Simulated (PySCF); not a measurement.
Run report: CH5F2NZr, energy and gradient calculation

System: CH5F2NZr, SMILES [CH3][Zr]([NH2])([F])[F].
Method: PBE0/def2-SVP, RKS, core potentials def2-svp (PySCF 2.14.0).

The geometry comes from this level: PBE0-D4/def2-TZVP. Figures and captions count atoms from 1; the log counts them from 0 in places.

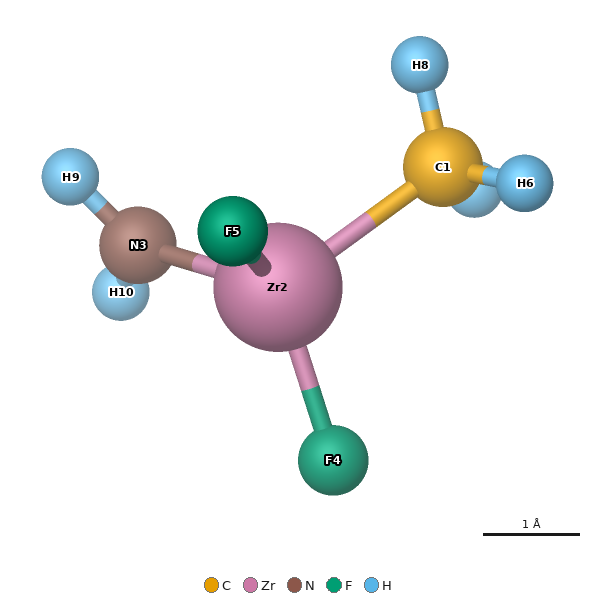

**Figure 1.** The structure as given in the input (ball-and-stick view, seen at a tilt; atoms are numbered from 1 in the order of the input). Sticks mark near contacts. Bond lengths as drawn: C–H 1.10 Å, C–Zr 2.22 Å, F–Zr 1.91 Å, H–N 1.01 Å and N–Zr 2.02 Å.

The input (input.py)
```python
from pyscf import gto, dft

mol = gto.Mole()
mol.atom = '''
C       -1.532600      -0.406200       0.203600
Zr       0.284900       0.573100      -0.611300
N        1.811100      -0.154700       0.490800
F        0.419800      -0.010500      -2.423900
F        0.053000       2.441700      -0.296300
H       -2.423200      -0.065200      -0.338600
H       -1.481500      -1.496200       0.109700
H       -1.677200      -0.172700       1.263800
H        2.179900       0.261100       1.336200
H        2.365800      -0.970400       0.266000
'''
mol.verbose = 3
mol.max_memory = 1860
mol.basis = 'def2-svp'
mol.ecp = {'Zr': 'def2-svp'}
mol.charge = 0
mol.build()

myscf = dft.RKS(mol)
myscf.xc = 'pbe0'
myscf.grids.level = 5
myscf.conv_tol = 1e-10
myscf.kernel()
if not myscf.converged:
    myscf = myscf.newton().run(myscf.mo_coeff, myscf.mo_occ)

e_final = myscf.e_tot
print('E = %.10f Eh' % e_final)
grad = myscf.nuc_grad_method().kernel()
myscf.analyze()
```

Hardware: 1 thread of Intel Xeon @ 2.50GHz (Skylake/Cascade Lake), 189 GiB of memory available, shared host.

Launch command:
```bash
OMP_NUM_THREADS=1 python input.py
```

Output
```
converged SCF energy = -342.270783036141
E = -342.2707830361 Eh
--------------- RKS gradients ---------------
         x                y                z
0 C    -0.0050619898    -0.0026904390     0.0022343858
1 Zr    -0.0007766723    -0.0000716206    -0.0000785127
2 N     0.0064558455    -0.0026671803     0.0041925439
3 F    -0.0000204020     0.0008415055     0.0008789160
4 F     0.0002615979    -0.0009117467    -0.0006861798
5 H     0.0046491376    -0.0017623697     0.0028058717
6 H    -0.0001382896     0.0058327550     0.0004788556
7 H     0.0009209799    -0.0012089768    -0.0056711553
8 H    -0.0025892652    -0.0023521429    -0.0052438545
9 H    -0.0036912067     0.0049848631     0.0011268615
----------------------------------------------
**** MO energy ****
MO #1   energy= -24.7454653920236  occ= 2
MO #2   energy= -24.7454194924258  occ= 2
MO #3   energy= -14.3805662704823  occ= 2
MO #4   energy= -10.199328833899   occ= 2
MO #5   energy= -2.16981409499059  occ= 2
MO #6   energy= -1.33677994810499  occ= 2
MO #7   energy= -1.31098977460756  occ= 2
MO #8   energy= -1.28987383282129  occ= 2
MO #9   energy= -1.12699281086224  occ= 2
MO #10  energy= -1.10185208971221  occ= 2
MO #11  energy= -0.843094075850747 occ= 2
MO #12  energy= -0.676797699527249 occ= 2
MO #13  energy= -0.505225570872295 occ= 2
MO #14  energy= -0.45541202065528  occ= 2
MO #15  energy= -0.44579017878222  occ= 2
MO #16  energy= -0.432464400020377 occ= 2
MO #17  energy= -0.432269304023726 occ= 2
MO #18  energy= -0.425953794101436 occ= 2
MO #19  energy= -0.412837531162396 occ= 2
MO #20  energy= -0.400398537448993 occ= 2
MO #21  energy= -0.396182240506862 occ= 2
MO #22  energy= -0.393221102503147 occ= 2
MO #23  energy= -0.294385284517226 occ= 2
MO #24  energy= -0.278812922703414 occ= 2
MO #25  energy= -0.025585150239018 occ= 0
MO #26  energy= -0.0139279555570197 occ= 0
MO #27  energy= -0.00477158624870797 occ= 0
MO #28  energy= 0.0170395719275067 occ= 0
MO #29  energy= 0.0214697594441862 occ= 0
MO #30  energy= 0.0268747272141647 occ= 0
MO #31  energy= 0.045456032712028  occ= 0
MO #32  energy= 0.0496308781230027 occ= 0
MO #33  energy= 0.0584828499826032 occ= 0
MO #34  energy= 0.141659262150316  occ= 0
MO #35  energy= 0.148726425122402  occ= 0
MO #36  energy= 0.158566481295273  occ= 0
MO #37  energy= 0.1647534117329    occ= 0
MO #38  energy= 0.182160473738975  occ= 0
MO #39  energy= 0.201604557730061  occ= 0
MO #40  energy= 0.246287381907577  occ= 0
MO #41  energy= 0.257905145663838  occ= 0
MO #42  energy= 0.263339114644326  occ= 0
MO #43  energy= 0.273785555441604  occ= 0
MO #44  energy= 0.282544436667233  occ= 0
MO #45  energy= 0.399050063579068  occ= 0
MO #46  energy= 0.433115533723623  occ= 0
MO #47  energy= 0.469910465987716  occ= 0
MO #48  energy= 0.539746996068335  occ= 0
MO #49  energy= 0.585594009151293  occ= 0
MO #50  energy= 0.611914638128802  occ= 0
MO #51  energy= 0.637426142610261  occ= 0
MO #52  energy= 0.657232898692021  occ= 0
MO #53  energy= 0.727736516060771  occ= 0
MO #54  energy= 0.730634486144058  occ= 0
MO #55  energy= 0.740033395775702  occ= 0
MO #56  energy= 0.852314162474804  occ= 0
MO #57  energy= 0.852728512254161  occ= 0
MO #58  energy= 0.860495297602356  occ= 0
MO #59  energy= 0.889753451465062  occ= 0
MO #60  energy= 0.903590037773618  occ= 0
MO #61  energy= 0.9142017718041    occ= 0
MO #62  energy= 0.966365820032607  occ= 0
MO #63  energy= 0.972590243544712  occ= 0
MO #64  energy= 0.999923628409025  occ= 0
MO #65  energy= 1.04781192838414   occ= 0
MO #66  energy= 1.11354935637828   occ= 0
MO #67  energy= 1.12466840055974   occ= 0
MO #68  energy= 1.17353839788643   occ= 0
MO #69  energy= 1.26359486804777   occ= 0
MO #70  energy= 1.28563092739113   occ= 0
MO #71  energy= 1.29601805913129   occ= 0
MO #72  energy= 1.30345452731721   occ= 0
MO #73  energy= 1.36828707073342   occ= 0
MO #74  energy= 1.37438159012475   occ= 0
MO #75  energy= 1.42064668665216   occ= 0
MO #76  energy= 1.43988530670471   occ= 0
MO #77  energy= 1.44047377317129   occ= 0
MO #78  energy= 1.55310094246967   occ= 0
MO #79  energy= 1.64493891485603   occ= 0
MO #80  energy= 1.6973792670065    occ= 0
MO #81  energy= 1.71706491368056   occ= 0
MO #82  energy= 1.76721846909213   occ= 0
MO #83  energy= 1.7752265096147    occ= 0
MO #84  energy= 1.82042989506888   occ= 0
MO #85  energy= 1.90434182415918   occ= 0
MO #86  energy= 1.91580502389823   occ= 0
MO #87  energy= 1.98532676395315   occ= 0
MO #88  energy= 1.99376755817083   occ= 0
MO #89  energy= 2.14373543350814   occ= 0
MO #90  energy= 2.1733061783346    occ= 0
MO #91  energy= 2.2855143588067    occ= 0
MO #92  energy= 2.45674255392291   occ= 0
MO #93  energy= 2.46016864008788   occ= 0
MO #94  energy= 2.51848522138726   occ= 0
MO #95  energy= 2.577868885287     occ= 0
MO #96  energy= 2.72369045266783   occ= 0
MO #97  energy= 2.78892085700552   occ= 0
MO #98  energy= 2.96318510741335   occ= 0
MO #99  energy= 2.96705323238757   occ= 0
MO #100 energy= 3.09508420128343   occ= 0
MO #101 energy= 3.09737417376387   occ= 0
MO #102 energy= 3.09741801239078   occ= 0
MO #103 energy= 3.103197448135     occ= 0
MO #104 energy= 3.11046761907019   occ= 0
MO #105 energy= 3.13118969115852   occ= 0
MO #106 energy= 3.18174496894087   occ= 0
MO #107 energy= 3.20965931943702   occ= 0
MO #108 energy= 3.23755583992946   occ= 0
MO #109 energy= 3.25045821421156   occ= 0
MO #110 energy= 3.38023025244091   occ= 0
MO #111 energy= 3.43833149479355   occ= 0
MO #112 energy= 33.329323294494    occ= 0
 ** Mulliken atomic charges  **
charge of    0C =     -0.81327
charge of    1Zr =      2.13197
charge of    2N =     -0.91990
charge of    3F =     -0.58394
charge of    4F =     -0.55961
charge of    5H =      0.09926
charge of    6H =      0.10648
charge of    7H =      0.10101
charge of    8H =      0.21654
charge of    9H =      0.22146
Dipole moment(X, Y, Z, Debye):  1.49262, -1.12610,  1.55502
```

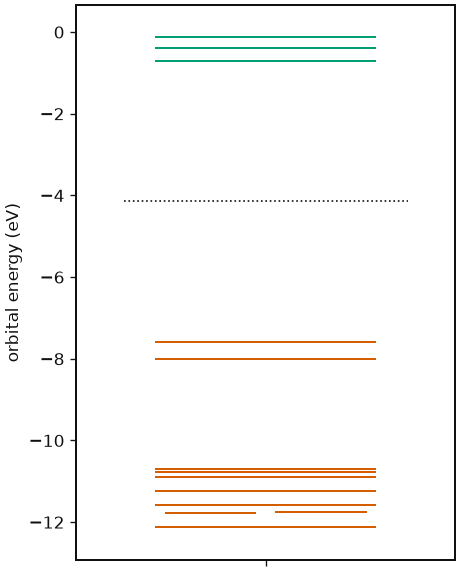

**Figure 2.** Orbital energies near the frontier; the dotted line parts filled from empty levels, and levels within 0.02 eV of each other stand side by side. Highest filled −7.59 eV, lowest empty −0.70 eV, 6.89 eV apart.

Results in brief

```csv
quantity,value
outcome,converged
total energy,−342.270783 hartree
basis functions,112
largest force,0.419 eV/Å
HOMO,−7.59 eV
LUMO,−0.70 eV
dipole moment,2.43 D
wall time,99 s
peak memory,1.1 GiB
```
